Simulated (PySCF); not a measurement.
C₃H₄F₂Si, SMILES FCC#C[SiH2]F, geometry in Å:

```xyz
10

F     -2.8504     1.0417    -0.1375
C     -2.2051    -0.1421    -0.3638
C     -0.7694    -0.0318    -0.1327
C      0.4314     0.0382     0.0568
Si     2.2318     0.1437     0.3393
F      2.8752    -1.3232     0.0756
H     -2.3867    -0.4575    -1.4063
H     -2.6259    -0.9139     0.3043
H      2.5062     0.5241     1.7484
H      2.8434     1.0992    -0.6193
```

Vertical TDDFT excitations, ωB97X-D/def2-SVPD with PySCF 2.14.0, at a PBE0-D3(BJ)/def2-SVP geometry (no frequency check), gas phase.

What does its absorption spectrum look like?

The lowest singlet lies at 5.28 eV (235 nm, f = 0.001); the brightest of the first 10 is S6 at 8.37 eV (148 nm), f = 0.914, mixed, the largest part being HOMO → LUMO+1 (36 %) (S7 lies within 0.06 eV, too close to order). No singlet lies below 3.1 eV (beyond 400 nm), so at this level no vertical transition falls in the visible.


```
state  E (eV)  λ (nm)      f          main character
   S1    5.28     235  0.001      HOMO → LUMO (92 %)
   S2    6.05     205  0.004    HOMO−1 → LUMO (56 %)
   S3    6.56     189  0.000  HOMO−1 → LUMO+1 (96 %)
   S4    7.78     159  0.006    HOMO−2 → LUMO (80 %)
   S5    7.95     156  0.006    HOMO → LUMO+2 (88 %)
   S6    8.37     148  0.914    HOMO → LUMO+1 (36 %)
   S7    8.41     147  0.078    HOMO−3 → LUMO (72 %)
   S8    8.52     145  0.324  HOMO−1 → LUMO+2 (70 %)
   S9    8.66     143  0.001    HOMO−4 → LUMO (40 %)
  S10    8.82     141  0.002    HOMO−4 → LUMO (42 %)
```

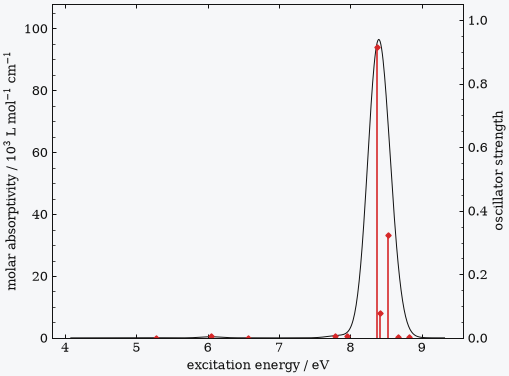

Only the first 10 singlet excitations are included; each is broadened by a Gaussian of 1/e half-width 0.20 eV. Sticks give oscillator strengths (right axis).

Known limits of this run: core orbitals are frozen in the response.

Run time: the TDDFT wB97X-D/def2-SVPD run behind this (10 atoms in its input) needed 78 s of wall time on one thread of Arm Neoverse N1, with a peak memory of 0.76 GiB. The host was shared with other jobs, which can slow a run.
